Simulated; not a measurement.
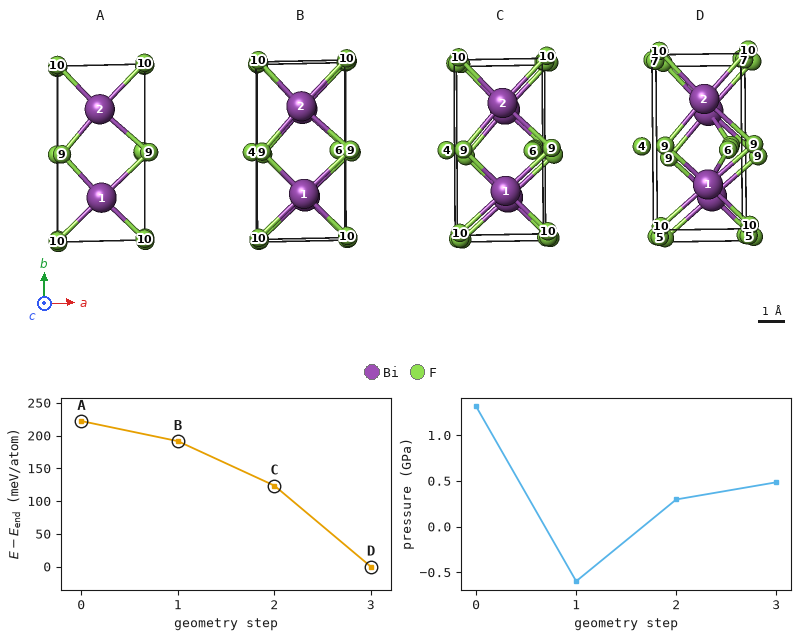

Frames of a relaxation of crystalline BiF4 (a generated structure, set up in P1) (coarse preliminary run), marked on the history of the run. The picture is a ball-and-stick view of the cell of the calculation, seen along the c axis.

Computed with an electronic-structure code, DFT PBE, scalar-relativistic, plane waves, PAW. (plane-wave cutoff 420 eV; k-point mesh 6 × 4 × 4; occupations gaussian; smearing width 0.2 eV; no spin polarisation; cell and atoms relaxed; force threshold 0.025 eV/Å; at most 60 steps)

Describe the path.

The run was cut off at its time limit before the relaxation converged, so the last structure is only a point on the way. The largest moves relative to the cell, 0.57 Å, are those of F atoms. By element the largest moves are F 0.57 Å, Bi 0.41 Å. The volume changes by −0.3 %, with a 3.485 → 3.559 Å (+2.1 %), b 7.042 → 7.051 Å (+0.1 %), c 7.857 → 7.763 Å (−1.2 %), α 87.6° → 80.6°, β 90.5° → 92.7°, γ 88.6° → 89.8°. Among the contacts that change: Bi–F 3.246 → 2.422 Å, Bi–F 3.254 → 2.521 Å, Bi–F 2.454 → 2.638 Å, Bi–F 2.633 → 2.469 Å. New bonds form: Bi–F (3.25 → 2.42 Å). Bond angles that change, for instance: F–Bi–F 92.1° → 84.3°, Bi–F–Bi 97.7° → 92.6°, F–Bi–F 176.0° → 173.7°. The space group stays P1 (No. 1). After 3 geometry steps the energy has fallen by 222 meV per atom. Largest force component: 0.74 eV/Å at the start, 1.9 eV/Å at the end. Pressure: 1.31 GPa at the start and 0.49 GPa at the end. From step 0 to 1: an F atom moves most (0.20 Å), volume +3.0 %, energy −30.7 meV per atom. From step 1 to 2: F atoms move most (0.20 Å), volume −2.5 %, energy −67.9 meV per atom. From step 2 to 3: F atoms move most (0.19 Å), volume −0.7 %, energy −124 meV per atom.

| step | E − E(0), meV/atom | largest force component, eV/Å | pressure, GPa | volume, Å³/atom |
| --- | --- | --- | --- | --- |
| 0 | 0.00 | 0.7390 | 1.31 | 19.258 |
| 1 | -30.66 | 0.4043 | -0.60 | 19.831 |
| 2 | -98.52 | 0.8137 | 0.30 | 19.332 |
| 3 | -222.24 | 1.8732 | 0.49 | 19.195 |

Timing: the PBE cell relaxation behind this (10 atoms in its input) was stopped at its time limit after 6.4 min of wall time on one thread of Arm Neoverse V1, with a peak memory of 0.6 GiB. Command: `dft run input.yaml --threads 1 --pin off --max-ram 2048MiB --backend cpu --events-out ev --progress --plain --runs-dir out`. The host was shared, and the program was a development build.
